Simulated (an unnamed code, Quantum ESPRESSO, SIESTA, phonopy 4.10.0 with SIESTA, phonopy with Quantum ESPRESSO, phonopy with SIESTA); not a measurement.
# InF (Pm-3m): bases and programs for finite displacements, part 2 of 2

Aim: the phonons of InF (Pm-3m) from the forces of several programs and bases.

Quantum ESPRESSO 7.5; DFT LDA, scalar-relativistic, plane waves, JTH PAW pseudopotentials (first level; the others are named where they enter).

So far, highest frequency (cm⁻¹): step 5 (force constants by phonopy, Quantum ESPRESSO LDA (own cell)) 226; step 7 (from forces to phonons, SIESTA LDA DZP) 205.

The structure was built from a prototype and need not be the compound's stable phase.

### Step 8. The two compared: Quantum ESPRESSO LDA JTH PAW 50 (own cell) and SIESTA LDA DZP

Modes are matched by rank at each shared wavevector, so modes of unlike symmetry can be paired where their order differs.

The SIESTA run has an energy shift of 0.02 Ry.

Numbers from this step:

* root-mean-square difference: 84.65 cm⁻¹
* largest difference: 163.8 cm⁻¹
* root-mean-square difference on the path: 87.7 cm⁻¹
* largest difference on the path: 164 cm⁻¹

The 12 of 21 modes that differ most. Frequencies side by side:

```csv
q (reciprocal lattice),mode,Quantum ESPRESSO LDA JTH PAW 50 (own cell) (cm⁻¹),SIESTA LDA DZP (cm⁻¹)
-0.5 0 0,1,-57.68,-101.7
-0.5 0 0,2,-57.68,-101.7
-0.5 0 0,3,99.63,-16.22
-0.5 0 0,4,99.63,-16.22
-0.5 0 0,5,136.1,100.3
-0.5 -0.5 0,3,-70.67,-141.6
-0.5 -0.5 0,4,83.55,-58.58
-0.5 -0.5 0,5,97.14,46.21
-0.5 -0.5 0,6,97.14,46.21
-0.5 -0.5 -0.5,1,79.44,-84.33
-0.5 -0.5 -0.5,2,79.44,-84.33
-0.5 -0.5 -0.5,3,79.44,-84.33
```

Lines: Quantum ESPRESSO LDA JTH PAW 50 (own cell). The phonon branches at the labelled points (cm⁻¹):

```csv
point,branch 1,branch 2,branch 3,branch 4,branch 5,branch 6
Γ,-114,-114,-114,0,0,0
X,-58,-58,100,100,136,226
M,-110,-110,-71,84,97,97
Γ,-114,-114,-114,0,0,0
R,79,79,79,146,146,146
X,-58,-58,100,100,136,226
R,79,79,79,146,146,146
M,-110,-110,-71,84,97,97
```

The same for SIESTA LDA DZP:

```csv
point,branch 1,branch 2,branch 3,branch 4,branch 5,branch 6
Γ,-149,-149,-149,0,0,0
X,-102,-102,-16,-16,100,205
M,-144,-142,-142,-59,46,46
Γ,-149,-149,-149,0,0,0
R,-84,-84,-84,125,125,125
X,-102,-102,-16,-16,100,205
R,-84,-84,-84,125,125,125
M,-144,-142,-142,-59,46,46
```

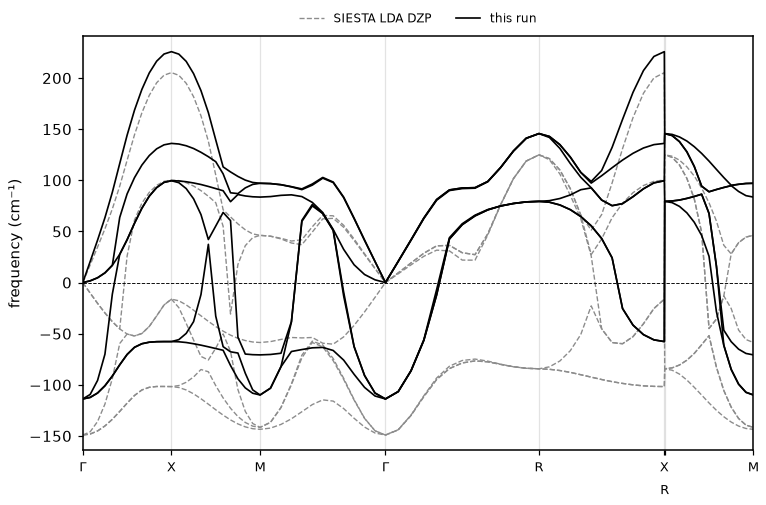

Phonon branches along the path; dashed: SIESTA LDA DZP.

Differences on the mesh leave out the acoustic modes at Γ and count each listed wavevector once.

The largest difference on the solved modes is 163.8 cm⁻¹, 73 % of the first level's highest frequency, between 79 and 84i cm⁻¹ as paired by rank.

### Step 9. Displaced cells, SIESTA LDA SZP

Strictly confined atomic orbitals (SZP) keep the basis small; forces then carry an error of the basis and a ripple from the real-space grid.

This step: DFT LDA, numerical atomic orbitals (SZP), PseudoDojo norm-conserving pseudopotentials converted to PSML (SIESTA 5.4.2).

Contents of forces.py:

```python
import os
import numpy as np
from ase.io import read, write
from ase.units import Rydberg
from ase.calculators.siesta import Siesta
from ase.calculators.siesta.parameters import Species
from glob import glob

def calculator(label):
    return Siesta(label='siesta', directory=label, command='mpirun -n 8 siesta < PREFIX.fdf > PREFIX.out', xc='PW92', basis_set='SZP',
                  energy_shift=0.002 * Rydberg, mesh_cutoff=800 * Rydberg, spin='non-polarized', pseudo_path=os.path.abspath('pseudo'), symlink_pseudos=True,
                  species=[Species(symbol=e, basis_set='SZP', pseudopotential=e + '.psml') for e in ['In', 'F']],
                  fdf_arguments={'kgrid.MonkhorstPack': ['6 0 0 0.0', '0 6 0 0.0', '0 0 6 0.0'], 'SCF.DM.Tolerance': 1e-6, 'MaxSCFIterations': 200, 'SCF.MustConverge': True,
                                 'ElectronicTemperature': '0.1 eV', 'SCF.Mixer.Weight': 0.2, 'SCF.Mixer.History': 8, 'Diag.ParallelOverK': True,
                                 'Grid.CellSampling': ['0.5 0.5 0.0', '0.5 0.0 0.5', '0.0 0.5 0.5']})

forces = []
for name in sorted(glob('POSCAR-*')):
    atoms = read(name, format='vasp')
    atoms.calc = calculator(name.replace('POSCAR', 'disp'))
    forces.append(atoms.get_forces())
    print(name, 'energy', round(atoms.get_potential_energy(), 6), 'eV  largest force', round(float(abs(forces[-1]).max()), 5), 'eV/A', flush=True)
np.save('forces.npy', np.array(forces))
```

Contents of POSCAR:

```
In F 
 1.0000000000000000
     3.2045433999999999    0.0000000000000000    0.0000000000000000
     0.0000000000000000    3.2045433999999999    0.0000000000000000
     0.0000000000000000    0.0000000000000000    3.2045433999999999
 In  F  
   1   1
Direct
  0.0000000000000000  0.0000000000000000  0.0000000000000000
  0.4999999999999999  0.4999999999999999  0.4999999999999999
```

Contents of displace.py:

```python
import phonopy
from phonopy.interface.calculator import read_crystal_structure, write_supercells_with_displacements

cell, info = read_crystal_structure('POSCAR', interface_mode='vasp')
ph = phonopy.Phonopy(cell, supercell_matrix=[2, 2, 2], primitive_matrix='P')
ph.generate_displacements(distance=0.02)
write_supercells_with_displacements('vasp', ph.supercell, ph.supercells_with_displacements)
ph.save('phonopy_disp.yaml')
print(len(ph.supercells_with_displacements), 'displaced supercells of', len(ph.supercell), 'atoms')
```

Run with:

```console
> python displace.py
> python forces.py
```

The log of the run:

```text
POSCAR-001 energy -19771.171161 eV  largest force 0.0717 eV/A
POSCAR-002 energy -19771.171445 eV  largest force 0.0232 eV/A
```

Worked out from the results:

```yaml
net_force_left_over_by_displaced_cell: 0, 1.60e-4 eV/Å
```

The largest force components lie between 0.023 and 0.072 eV/Å.

### Step 10. Force constants by phonopy, SIESTA LDA SZP

Contents of phonons.py:

```python
import numpy as np
import phonopy

ph = phonopy.load('phonopy_disp.yaml', produce_fc=False, is_nac=False)
f = np.load('forces.npy')
ph.forces = f - f.mean(axis=1, keepdims=True)
ph.produce_force_constants()
ph.symmetrize_force_constants()
ph.run_mesh([2, 2, 2], is_gamma_center=True)
for q, w, x in zip(ph.mesh.qpoints, ph.mesh.weights, ph.mesh.frequencies):
    print('q', np.round(q, 4), 'weight', w, 'THz', np.round(x, 3))
ph.run_mesh([15, 15, 15], is_gamma_center=True)
ph.run_thermal_properties(temperatures=[100, 300], cutoff_frequency=0.05)
for t, F, S, C in zip(*ph.thermal_properties.thermal_properties):
    print(f'T {t:.0f} K  F {F:.3f} kJ/mol  S {S:.3f} J/K/mol  Cv {C:.3f} J/K/mol')
```

Run with:

```console
> python phonons.py
```

The log of the run:

```text
q [0. 0. 0.] weight 1 THz [-2.862 -2.862 -2.862 -0.     0.     0.   ]
q [-0.5  0.   0. ] weight 3 THz [-1.682 -1.682  3.592  3.592  4.379  7.139]
q [-0.5 -0.5  0. ] weight 3 THz [-3.299 -3.299 -2.086  3.373  3.373  3.438]
q [-0.5 -0.5 -0.5] weight 1 THz [2.878 2.878 2.878 5.106 5.106 5.106]
T 100 K  F 1.526 kJ/mol  S 32.812 J/K/mol  Cv 33.800 J/K/mol
T 300 K  F -9.816 kJ/mol  S 74.163 J/K/mol  Cv 39.707 J/K/mol
```

Numbers from this step:

- share of modes beyond 3i cm⁻¹ on the dense interpolated mesh: 0.1845
- lowest frequency on the path: -110.0 cm⁻¹
- highest optical zone-centre mode (no LO-TO term): -95.48 cm⁻¹
- lowest optical zone-centre mode: -95.48 cm⁻¹
- lowest mode on the q mesh (acoustic ones at the zone centre apart): -110.0 cm⁻¹

No LO-TO term; unit eigenvectors of the mass-weighted matrix. The modes at Γ (shares of kinetic energy by element, %) (negative means imaginary):

```csv
mode,frequency (cm⁻¹),symmetry,In %,F %
1,-95.5,T1u,14,86
2,-95.5,T1u,14,86
3,-95.5,T1u,14,86
4,0.0,T1u,86,14
5,0.0,T1u,86,14
6,0.0,T1u,86,14
```

Frequencies (cm⁻¹) at each irreducible wavevector; negative means imaginary. Frequencies by wavevector:

```csv
q (fractions),star,mode 1,mode 2,mode 3,mode 4,mode 5,mode 6
0 0 0,1,-95.48,-95.48,-95.48,0,0,0
-0.5 0 0,3,-56.11,-56.11,119.8,119.8,146.1,238.1
-0.5 -0.5 0,3,-110,-110,-69.57,112.5,112.5,114.7
-0.5 -0.5 -0.5,1,96,96,96,170.3,170.3,170.3
```

The thermal lines of the log leave the imaginary modes out and are not taken as results.

The highest mode goes from 226 cm⁻¹ in the first level to 238 cm⁻¹ in the same cell.

### Step 11. The two compared: Quantum ESPRESSO LDA JTH PAW 50 (own cell) and SIESTA LDA SZP

Modes are paired by rank here, not by symmetry.

The SIESTA run has an energy shift of 0.002 Ry.

Numbers from this step:

* root-mean-square difference: 17.05 cm⁻¹
* largest difference: 28.95 cm⁻¹
* root-mean-square difference on the path: 19.4 cm⁻¹
* largest difference on the path: 65.6 cm⁻¹

The 12 of 21 modes that differ most. Frequencies side by side:

```csv
q (reciprocal lattice),mode,Quantum ESPRESSO LDA JTH PAW 50 (own cell) (cm⁻¹),SIESTA LDA SZP (cm⁻¹)
0 0 0,1,-113.8,-95.48
0 0 0,2,-113.8,-95.48
0 0 0,3,-113.8,-95.48
-0.5 0 0,3,99.63,119.8
-0.5 0 0,4,99.63,119.8
-0.5 -0.5 0,4,83.55,112.5
-0.5 -0.5 0,6,97.14,114.7
-0.5 -0.5 -0.5,1,79.44,96
-0.5 -0.5 -0.5,2,79.44,96
-0.5 -0.5 -0.5,4,145.7,170.3
-0.5 -0.5 -0.5,5,145.7,170.3
-0.5 -0.5 -0.5,6,145.7,170.3
```

Lines: Quantum ESPRESSO LDA JTH PAW 50 (own cell). Phonon branches along the path, in cm⁻¹:

```csv
point,branch 1,branch 2,branch 3,branch 4,branch 5,branch 6
Γ,-114,-114,-114,0,0,0
X,-58,-58,100,100,136,226
M,-110,-110,-71,84,97,97
Γ,-114,-114,-114,0,0,0
R,79,79,79,146,146,146
X,-58,-58,100,100,136,226
R,79,79,79,146,146,146
M,-110,-110,-71,84,97,97
```

The same for SIESTA LDA SZP:

```csv
point,branch 1,branch 2,branch 3,branch 4,branch 5,branch 6
Γ,-96,-96,-96,0,0,0
X,-56,-56,120,120,146,238
M,-110,-110,-70,112,112,115
Γ,-96,-96,-96,0,0,0
R,96,96,96,170,170,170
X,-56,-56,120,120,146,238
R,96,96,96,170,170,170
M,-110,-110,-70,112,112,115
```

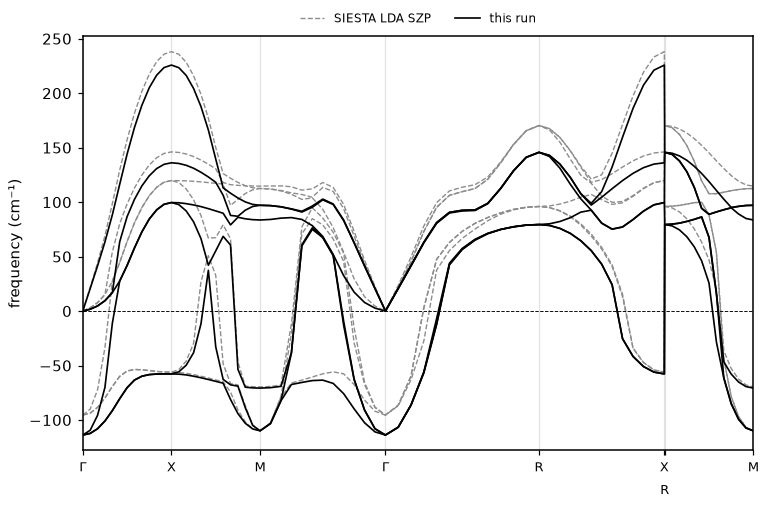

Phonon branches along the path; dashed: SIESTA LDA SZP.

Differences on the mesh leave out the acoustic modes at Γ and count each listed wavevector once.

The largest difference on the solved modes is 28.9 cm⁻¹, 13 % of the first level's highest frequency, between 84 and 112 cm⁻¹ as paired by rank; along the path, away from Γ and branch by branch, the interpolated bands part by up to 66 cm⁻¹.

### Step 12. All levels side by side

Results are set side by side.

No LO-TO term in any row. Ladder, by row:

```csv
level,volume (Å³/atom),highest (cm⁻¹),mean of the real modes (cm⁻¹),"deepest imaginary point, path included (cm⁻¹; 0: none)",zero-point energy (eV/cell),supercell
Quantum ESPRESSO LDA JTH PAW 50 (own cell),16.45,225.8,85,-113.8,–,2x2x2
SIESTA LDA DZP,16.45,205.3,69.7,-149.2,–,2x2x2
SIESTA LDA SZP,16.45,238.1,100.2,-110,–,2x2x2
```

The highest mode spans 205.3 to 238.1 cm⁻¹ over the rows.

### Step 13. What came out

| Item | Value |
| --- | --- |
| space group after relaxation | Pm-3m |
| highest optical zone-centre mode (no LO-TO term) (first level) | -113.8 cm⁻¹ |
| lowest mode on the q mesh (acoustic ones at the zone centre apart) (first level) | -113.8 cm⁻¹ |
| highest frequency, Quantum ESPRESSO LDA JTH PAW 50 (own cell) | 225.8 cm⁻¹ |
| highest frequency, SIESTA LDA DZP | 205.3 cm⁻¹ |
| highest frequency, SIESTA LDA SZP | 238.1 cm⁻¹ |

**Reading.** In the first level's cell, SIESTA LDA SZP misses Quantum ESPRESSO LDA JTH PAW 50 by 7.6 %, and SIESTA LDA DZP, the farthest, misses it by 37 % of its highest frequency (root mean square). With Quantum ESPRESSO LDA, InF is unstable, with a mode at 114i cm⁻¹, and its spectrum reaches 226 cm⁻¹. SIESTA LDA DZP and SIESTA LDA SZP stand 43 % apart by the same measure. Imaginary modes count as negative numbers here; near zero a small change of the force constants moves a frequency far, so these shares overstate differences in soft modes and another measure could rank the levels otherwise. Where modes are paired by rank, a crossing of modes can hide larger changes than these shares show. These are harmonic frequencies at zero temperature: anharmonic shifts and linewidths and thermal expansion are left out. The functional closes or nearly closes the gap here, so the crystal was run with smearing as for a metal, whatever it is in nature. The unnamed code's run uses PAW files made for PBE under another functional. The q mesh stands for a supercell only 6.4 Å across, so branches between the solved wavevectors are rough. The structure is a hypothetical one, built on a prototype. The electrons are smeared by 0.1 eV in the forces, which acts like an electron temperature; in a metal or semimetal, modes can move by several per cent with it and with the k mesh.

[Host names and launcher messages were left out of these logs when they were recorded.]

[Logs are printed without paths, hosts, clocks, repeated set-up lines and the standing remarks that a program may print on its own settings, such as how far it seeks lower states.]

[Hosts, paths, dates, database ids (printed as entryN), source tags and the programs' standing remarks are cut or masked in the printed files.]
